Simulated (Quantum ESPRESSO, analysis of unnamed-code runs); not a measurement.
**BN (F-43m):Be_B (−1), modes by finite differences (Quantum ESPRESSO)**

Aim: the highest vibrational modes at Be_B in BN (F-43m), charge −1, from forces under small displacements. Model: a cell of 32 host atoms with 1 B taken out and 1 Be put in.

Program: Quantum ESPRESSO 7.5. Level of theory: Quantum ESPRESSO plane-wave DFT, PBE, GBRV 1.5 PBE potentials; relaxation and finite-displacement force constants of a defect supercell. Results are calculated unless marked as measured.

**1. Starting point**

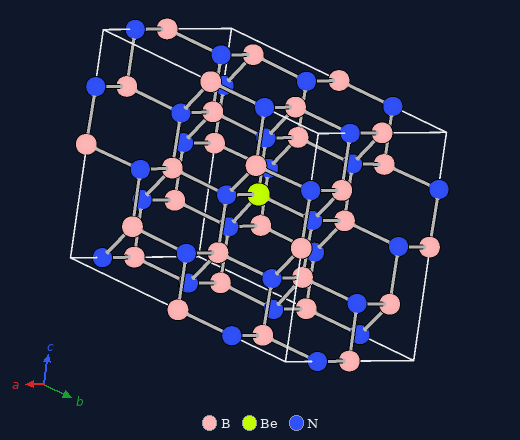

Start, viewed slightly off an axis; boron pink, beryllium green, nitrogen blue. Some periodic images of atoms are drawn too.

The cell holds 32 atoms: 15 B, 1 Be and 16 N. Its edges and angles: a = 6.278 Å, b = 6.278 Å, c = 6.278 Å, α = 109.5°, β = 109.5°, γ = 109.5°. It derives from BN. Nearest the centre at fractional (0.250, 0.250, 0.500): Be6 at 0.02 Å, N26 at 1.56 Å, N17 at 1.56 Å, N22 at 1.57 Å, N23 at 1.58 Å, B7 at 2.53 Å, B13 at 2.55 Å, B15 at 2.55 Å. The cell carries charge −1.

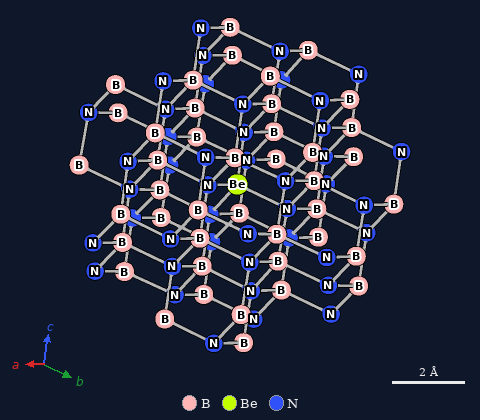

The atoms within 5 Å of the centre.

The host's cell was relaxed beforehand at this level; the supercell's shortest repeat is 6.3 Å, and it is sampled at the zone centre.

**2. Relaxation**

Harmonic modes want a structure without forces; the start is slightly displaced and has no symmetry.

pw.in reads:

```
&CONTROL
  calculation = 'relax'
  prefix = 'pwscf'
  outdir = './tmp'
  pseudo_dir = './pseudo'
  tprnfor = .true.
  disk_io = 'low'
  nstep = 90
  forc_conv_thr = 0.00047
  etot_conv_thr = 0.0001
/
&SYSTEM
  ibrav = 0
  nat = 32
  ntyp = 3
  ecutwfc = 45
  ecutrho = 360
  nbnd = 73
  occupations = 'smearing'
  smearing = 'fd'
  degauss = 0.00073499
  tot_charge = -1
  nosym = .true.
/
&ELECTRONS
  conv_thr = 3d-08
  electron_maxstep = 100
  mixing_beta = 0.5
/
&IONS
  ion_dynamics = 'bfgs'
/
ATOMIC_SPECIES
B     10.8100 b_pbe_v1.4.uspp.F.UPF
Be     9.0122 be_pbe_v1.4.uspp.F.UPF
N     14.0070 n_pbe_v1.2.uspp.F.UPF
CELL_PARAMETERS angstrom
  -3.6243788911    3.6243788911   -3.6243788911
   3.6243788911    3.6243788911    3.6243788911
   3.6243788911   -3.6243788911   -3.6243788911
ATOMIC_POSITIONS crystal
B      0.0011854791    0.0006207457    0.0005698245
B      0.0011111747    0.2472162210    0.7502091146
B      0.0037918671    0.5028977907    0.5011429892
B      0.0002751265    0.7497296788    0.2479775254
B      0.2481350952   -0.0017073004    0.7502786672
Be     0.2481653433    0.2486571947    0.5023857583
B      0.2511426730    0.4933972953    0.2498769009
B      0.2468159148    0.7468907688   -0.0010478116
B      0.5048211614   -0.0000624518    0.5055323496
B      0.4996651635    0.2487849080    0.2486507994
B      0.5010362447    0.4958450349   -0.0011414715
B      0.5038663865    0.7505215957    0.7499973046
B      0.7530377418    0.0017627879    0.2511403583
B      0.7500966008    0.2499974386   -0.0003631320
B      0.7473457179    0.4976225259    0.7446531268
B      0.7515313562    0.7485768003    0.4965514808
N      0.0025621428    0.0028120946    0.2470952331
N     -0.0010391574    0.2476724853   -0.0036750679
N      0.0015508056    0.5010225093    0.7497469950
N      0.0043749251    0.7543575125    0.5027789102
N      0.2487779093   -0.0005383729    0.0001569997
N      0.2492072318    0.2463445541    0.7479493068
N      0.2551086335    0.5042296610    0.5045986328
N      0.2554616045    0.7496942808    0.2524785849
N      0.4971975159   -0.0011597645    0.7464403870
N      0.5000855922    0.2507494880    0.5021892988
N      0.5040383906    0.5026349356    0.2503679862
N      0.5009795323    0.7501012077   -0.0003784992
N      0.7477184801   -0.0027136057    0.4996155974
N      0.7510616425    0.2514951801    0.2477306393
N      0.7520863932    0.5013331334    0.0006533380
N      0.7487816218    0.7521660128    0.7509699814
K_POINTS gamma
```

Run with:

```bash
OMP_NUM_THREADS=1 mpirun -n 4 pw.x -in pw.in > pw.out
```

Output:

```text
[shortened: banners, details of potentials and solvers, and blank lines are left out]
     gamma-point specific algorithms are used
     bravais-lattice index     =            0
     lattice parameter (alat)  =      11.8630  a.u.
     unit-cell volume          =    1285.1605 (a.u.)^3
     number of atoms/cell      =           32
     number of atomic types    =            3
     number of electrons       =       130.00
     number of Kohn-Sham states=           73
     kinetic-energy cutoff     =      45.0000  Ry
     charge density cutoff     =     360.0000  Ry
     scf convergence threshold =      3.0E-08
     mixing beta               =       0.5000
     number of iterations used =            8  plain     mixing
     energy convergence thresh.=      1.0E-04
     force convergence thresh. =      4.7E-04
     Exchange-correlation= SLA  PW   PBE  PBE
                           (   1   4   3   4   0   0   0)
     nstep                     =           90
     crystal axes: (cart. coord. in units of alat)
               a(1) = (  -0.577350   0.577350  -0.577350 )
               a(2) = (   0.577350   0.577350   0.577350 )
               a(3) = (   0.577350  -0.577350  -0.577350 )
     PseudoPot. # 1 for B  read from file:
     b_pbe_v1.4.uspp.F.UPF
     Pseudo is Ultrasoft + core correction, Zval =  3.0
     PseudoPot. # 2 for Be read from file:
     be_pbe_v1.4.uspp.F.UPF
     Pseudo is Ultrasoft, Zval =  4.0
[...]
PseudoPot. # 3 for N  read from file:
     n_pbe_v1.2.uspp.F.UPF
     Pseudo is Ultrasoft + core correction, Zval =  5.0
     atomic species   valence    mass     pseudopotential
     B                 3.00    10.81000     B ( 1.00)
     Be                4.00     9.01220     Be( 1.00)
     N                 5.00    14.00700     N ( 1.00)
     No symmetry found
     site n.     atom                  positions (alat units)
         1        B      tau(   1) = (   0.0000029   0.0007138  -0.0006550  )
         2        B      tau(   2) = (   0.5752222  -0.2897615  -0.2910446  )
         3        B      tau(   3) = (   0.5774940   0.0032024  -0.0011761  )
         4        B      tau(   4) = (   0.5758677   0.2898456   0.2895279  )
[...]
number of k points=     1  Fermi-Dirac smearing, width (Ry)=  0.0007
                       cart. coord. in units 2pi/alat
        k(    1) = (   0.0000000   0.0000000   0.0000000), wk =   2.0000000
     Dense  grid:    74211 G-vectors     FFT dimensions: (  72,  72,  72)
     Smooth grid:    26331 G-vectors     FFT dimensions: (  54,  54,  54)
     starting charge     128.9955, renormalised to     130.0000
     Self-consistent Calculation
     iteration #  1     ecut=    45.00 Ry     beta= 0.50
     total energy              =    -447.14101551 Ry
     estimated scf accuracy    <       3.78479374 Ry
     iteration #  2     ecut=    45.00 Ry     beta= 0.50
     total energy              =    -447.93676844 Ry
     estimated scf accuracy    <       0.32310282 Ry
     iteration #  3     ecut=    45.00 Ry     beta= 0.50
     total energy              =    -447.93752282 Ry
     estimated scf accuracy    <       0.07278603 Ry
[...]
estimated scf accuracy    <       0.00007443 Ry
     iteration #  8     ecut=    45.00 Ry     beta= 0.50
     total energy              =    -447.94745332 Ry
     estimated scf accuracy    <       0.00001976 Ry
     iteration #  9     ecut=    45.00 Ry     beta= 0.50
     total energy              =    -447.94745128 Ry
     estimated scf accuracy    <       0.00000612 Ry
     iteration # 10     ecut=    45.00 Ry     beta= 0.50
     End of self-consistent calculation
          k = 0.0000 0.0000 0.0000 (  3266 PWs)   bands (ev):
   -84.3291  -9.0926  -5.7723  -5.7557  -5.7351  -5.6868  -5.6297  -5.5966
    -5.5383  -5.4964  -5.1622  -5.1413  -5.0575  -4.3231  -3.4435  -3.4110
    -3.3654   2.0960   2.1140   2.3180   3.2608   3.3291   3.3572   3.4085
     3.4521   3.4767   3.5211   3.5689   3.5849   3.6453   3.7179   4.0580
[...]
20.1144
     the Fermi energy is    13.6741 ev
!    total energy              =    -447.94745278 Ry
     estimated scf accuracy    <          9.7E-09 Ry
     smearing contrib. (-TS)   =       0.00000000 Ry
     internal energy E=F+TS    =    -447.94745278 Ry
     The total energy is F=E-TS. E is the sum of the following terms:
     one-electron contribution =      54.02926852 Ry
     hartree contribution      =      63.90015303 Ry
     xc contribution           =    -140.15550692 Ry
     ewald contribution        =    -425.72136742 Ry
     convergence has been achieved in  10 iterations
     Forces acting on atoms (cartesian axes, Ry/au):
     atom    1 type  1   force =     0.01072744   -0.02152471   -0.00411396
     atom    2 type  1   force =    -0.01422190    0.02549089   -0.00091496
     atom    3 type  1   force =    -0.01958307    0.01511222   -0.01701634
     atom    4 type  1   force =     0.01870100    0.03407464   -0.00118651
[...]
Total force =     0.337645     Total SCF correction =     0.000112
     BFGS Geometry Optimization
     Energy error            =      1.1E-01 Ry
     Gradient error          =      1.1E-01 Ry/Bohr
[...]
Self-consistent Calculation
[...]
k = 0.0000 0.0000 0.0000 (  3266 PWs)   bands (ev):
[...]
the Fermi energy is    13.5784 ev
!    total energy              =    -448.01423751 Ry
[...]
convergence has been achieved in   6 iterations
     Forces acting on atoms (cartesian axes, Ry/au):
[...]
Total force =     0.013628     Total SCF correction =     0.000113
[...]
number of scf cycles    =   4
     number of bfgs steps    =   3
     energy             old  =    -448.0121958406 Ry
     energy             new  =    -448.0142375139 Ry
     CASE: energy            _new < energy            _old
     new trust radius        =       0.0063682848 bohr
[...]
ATOMIC_POSITIONS (crystal)
[...]
Self-consistent Calculation
[...]
k = 0.0000 0.0000 0.0000 (  3266 PWs)   bands (ev):
[...]
the Fermi energy is    13.5744 ev
!    total energy              =    -448.01439265 Ry
[...]
convergence has been achieved in   6 iterations
     Forces acting on atoms (cartesian axes, Ry/au):
[...]
Total force =     0.006511     Total SCF correction =     0.000020
[...]
number of scf cycles    =   5
     number of bfgs steps    =   4
     energy             old  =    -448.0142375139 Ry
     energy             new  =    -448.0143926474 Ry
     CASE: energy            _new < energy            _old
     new trust radius        =       0.0035179666 bohr
[...]
ATOMIC_POSITIONS (crystal)
[...]
Self-consistent Calculation
[...]
k = 0.0000 0.0000 0.0000 (  3266 PWs)   bands (ev):
[...]
the Fermi energy is    13.5735 ev
!    total energy              =    -448.01443972 Ry
[...]
convergence has been achieved in   6 iterations
     Forces acting on atoms (cartesian axes, Ry/au):
[...]
Total force =     0.003833     Total SCF correction =     0.000009
[...]
number of scf cycles    =   6
     number of bfgs steps    =   5
     energy             old  =    -448.0143926474 Ry
     energy             new  =    -448.0144397222 Ry
     CASE: energy            _new < energy            _old
     new trust radius        =       0.0022599614 bohr
[...]
ATOMIC_POSITIONS (crystal)
[...]
Self-consistent Calculation
[...]
k = 0.0000 0.0000 0.0000 (  3266 PWs)   bands (ev):
[...]
the Fermi energy is    13.5744 ev
!    total energy              =    -448.01445799 Ry
[...]
convergence has been achieved in   5 iterations
     Forces acting on atoms (cartesian axes, Ry/au):
[...]
Total force =     0.002351     Total SCF correction =     0.000016
[...]
number of scf cycles    =   7
     number of bfgs steps    =   6
     energy             old  =    -448.0144397222 Ry
     energy             new  =    -448.0144579922 Ry
     CASE: energy            _new < energy            _old
     new trust radius        =       0.0014830766 bohr
[...]
ATOMIC_POSITIONS (crystal)
[...]
Self-consistent Calculation
     iteration #  1     ecut=    45.00 Ry     beta= 0.50
     total energy              =    -448.01446348 Ry
     estimated scf accuracy    <       0.00000146 Ry
     iteration #  2     ecut=    45.00 Ry     beta= 0.50
     total energy              =    -448.01446361 Ry
     estimated scf accuracy    <       0.00000018 Ry
     iteration #  3     ecut=    45.00 Ry     beta= 0.50
     total energy              =    -448.01446363 Ry
     estimated scf accuracy    <       0.00000002 Ry
     iteration #  4     ecut=    45.00 Ry     beta= 0.50
     total energy              =    -448.01446363 Ry
     estimated scf accuracy    <          2.0E-09 Ry
     iteration #  5     ecut=    45.00 Ry     beta= 0.50
     End of self-consistent calculation
          k = 0.0000 0.0000 0.0000 (  3266 PWs)   bands (ev):
   -85.4070  -9.0908  -5.6471  -5.6459  -5.5552  -5.5550  -5.5545  -5.5543
    -5.5538  -5.5535  -5.3333  -5.3327  -5.3320  -4.3844  -3.4890  -3.4889
    -3.4887   2.1041   2.1041   2.4204   3.3474   3.3476   3.3481   3.3808
     3.3817   3.5732   3.5734   3.5737   3.6694   3.6697   3.6698   3.8423
[...]
20.0803
     the Fermi energy is    13.5748 ev
!    total energy              =    -448.01446363 Ry
     estimated scf accuracy    <          1.4E-10 Ry
     smearing contrib. (-TS)   =       0.00000000 Ry
     internal energy E=F+TS    =    -448.01446363 Ry
     The total energy is F=E-TS. E is the sum of the following terms:
     one-electron contribution =      54.85627829 Ry
     hartree contribution      =      63.39816110 Ry
     xc contribution           =    -140.22394919 Ry
     ewald contribution        =    -426.04495383 Ry
     convergence has been achieved in   5 iterations
     Forces acting on atoms (cartesian axes, Ry/au):
     atom    1 type  1   force =    -0.00000669    0.00010260   -0.00000654
     atom    2 type  1   force =     0.00009572    0.00012489    0.00030030
     atom    3 type  1   force =    -0.00006487   -0.00029070    0.00004284
     atom    4 type  1   force =    -0.00001743    0.00000916   -0.00021375
[...]
Total force =     0.001034     Total SCF correction =     0.000010
     Energy error            =      5.6E-06 Ry
     Gradient error          =      3.0E-04 Ry/Bohr
     bfgs converged in   8 scf cycles and   7 bfgs steps
     (criteria: energy <  1.0E-04 Ry, force <  4.7E-04 Ry/Bohr)
     End of BFGS Geometry Optimization
     Final energy             =    -448.0144636313 Ry
Begin final coordinates
ATOMIC_POSITIONS (crystal)
B               -0.0021803516       -0.0033978347        0.0000711360
B                0.0042872769        0.2496907815        0.7529903519
B                0.0043182223        0.5028770200        0.4998571743
B               -0.0022025634        0.7499516697        0.2467001189
[...]
End final coordinates
   JOB DONE.
```

It took 21 s on 4 MPI ranks of Arm Neoverse V1, shared host; peak memory 0.38 GiB.

[end of part 1 of 2]

[Logs are printed without paths, hosts, clocks, repeated set-up lines and the standing remarks that a program may print on its own settings, such as how far it seeks lower states.]

[Hosts, paths, dates, database ids (printed as entryN), source tags and the programs' standing remarks are cut or masked in the printed files.]
